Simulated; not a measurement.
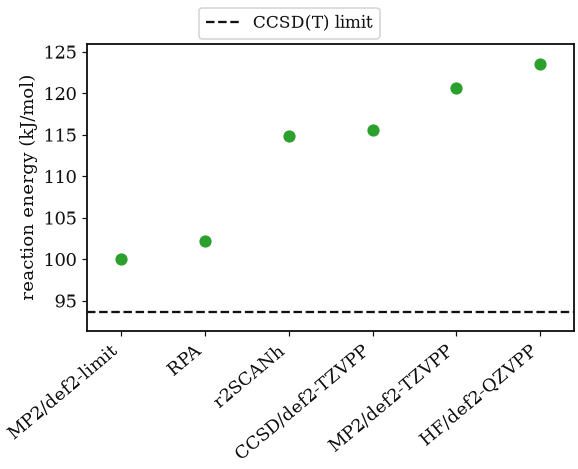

Electronic reaction energy of GeHF₃ ([F][GeH]([F])[F]) → GeF₂ ([F][Ge][F]) [singlet] + HF (F) (SMILES in brackets) at several levels (functionals in def2-TZVPP unless a basis is named), isolated molecules at PBE0-D4 triple-zeta geometries, minima by their frequencies, no zero-point or thermal terms. The line is frozen-core CCSD(T) at the basis limit (MP2 extrapolated from triple and quadruple zeta, plus CCSD(T) less MP2 in a smaller set). RPA holds a correlation term that converges slowly with the basis, so part of the distance to the limit is basis error. The distance of CCSD/def2-TZVPP and MP2/def2-TZVPP to the limit includes basis error. The limit lies 20.6 kJ/mol from CCSD(T)/def2-TZVPP, so the line itself is uncertain by a part of that.

What do zero-point energy and temperature add?

Answer. Zero-point change −5.4 kJ/mol; at 298.15 K and 1 bar the CCSD(T) limit plus thermal terms gives an enthalpy of reaction of 93.6 and a free energy of 48.9 kJ/mol (harmonic PBE0-D4 modes, ideal gas).

Give the values.

Answer.
| level | kJ/mol | less CCSD(T) limit |
| --- | --- | --- |
| MP2/def2-limit | 100.0 | 6.3 |
| RPA | 102.2 | 8.5 |
| r2SCANh | 114.8 | 21.2 |
| CCSD/def2-TZVPP | 115.6 | 21.9 |
| MP2/def2-TZVPP | 120.7 | 27.0 |
| HF/def2-QZVPP | 123.5 | 29.9 |
| CCSD(T) limit | 93.7 | 0.0 |

Note: no scalar relativity up to krypton; outer-core shells are correlated without core-valence functions, which makes the correlated values less sure.
